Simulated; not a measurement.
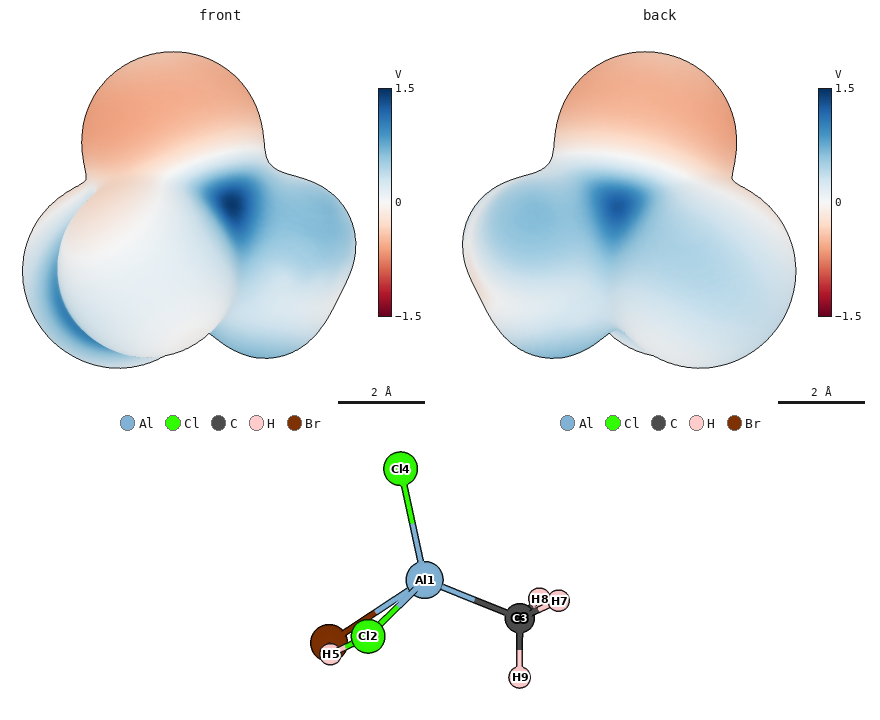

Figure. CH$_{4}$AlBrCl$_{2}$. The electrostatic potential painted on the density surface at 0.001 e/bohr³, seen from the front and from behind; the colour scale runs from red (negative) to blue (positive). The bare structure is drawn below in the same view.

A transition-state structure; geometry: PBE0-D4/def2-TZVP.

The calculation used an electronic-structure code, RKS PBE0-D4/def2-TZVPP.

```xyz
9

Al   -0.1037    0.3454    0.5294
Cl    2.0386   -0.0170    1.2019
C    -0.3393    0.2496   -1.3824
Cl   -0.9832    1.8215    1.7324
H     1.0418   -1.2318    1.6173
Br   -0.4876   -1.8779    1.6078
H     0.0749    1.1403   -1.8636
H    -1.4005    0.1969   -1.6399
H     0.1590   -0.6269   -1.8030
```

**Which sites attract a positive test charge, and which a negative one?**

A positive charge is drawn to the negative regions and a negative charge to the positive ones. The most negative region (about −0.6 V, or −14 kcal/mol for a unit charge) lies over Cl4, the most positive (about +1.3 V, or +30 kcal/mol for a unit charge) over Al1.

Time and hardware: the PBE0-D4/def2-TZVPP run behind this (9 atoms in its input) took 3.7 s on 8 threads of Arm Neoverse V1. Launch command: `dft run in.yaml --threads 8 --pin off --events-out ev --progress --plain --max-ram 19148MiB`. The host was shared, and the program was a development build.
